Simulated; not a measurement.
# Transmission over the surface Brillouin zone: Au(111) / 1 x (1 Re(0001), 1 Au(111)) / Au(111)

Electrons pass Au(111) / 1 x (1 Re(0001), 1 Au(111)) / Au(111) along the stacking direction (PBE). Each point is one wave vector in the plane, which is kept on the way through; one spin is counted, at 0.01 eV from the Fermi level. The mesh has 30 × 30 points. All parts share one lattice in the plane, so those that would have another are stretched or squeezed there. The atoms stand where they were built, without relaxation. Spin–orbit coupling is left out.

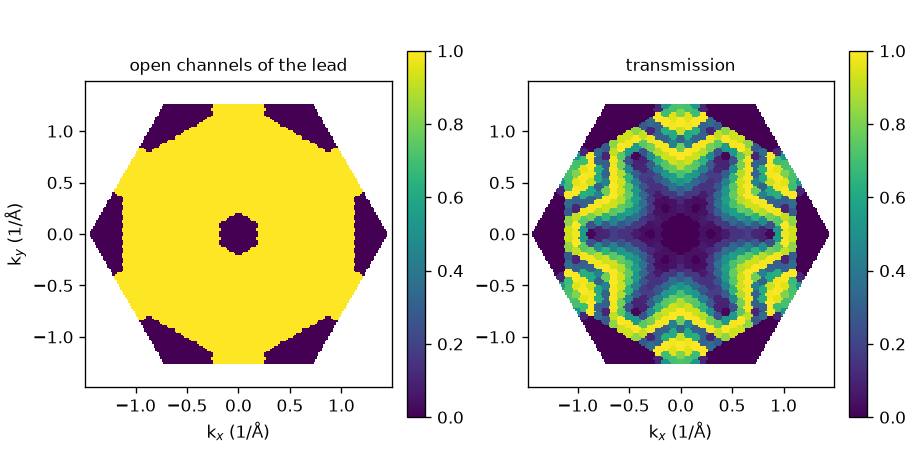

Averaged over the zone the lead offers 0.80 channels a cell and 0.43 passes, 54 %. Over 20 % of the zone the lead has no channel at this energy, so nothing can pass there.

Values given without a source come from calculations.

Cost of the run (SCF and transmission, PBE, ReAu8, 9 atoms, k-mesh 15×15×2, cutoff 420 eV): 74 s of wall time on 4 threads of Arm Neoverse V2, shared host.
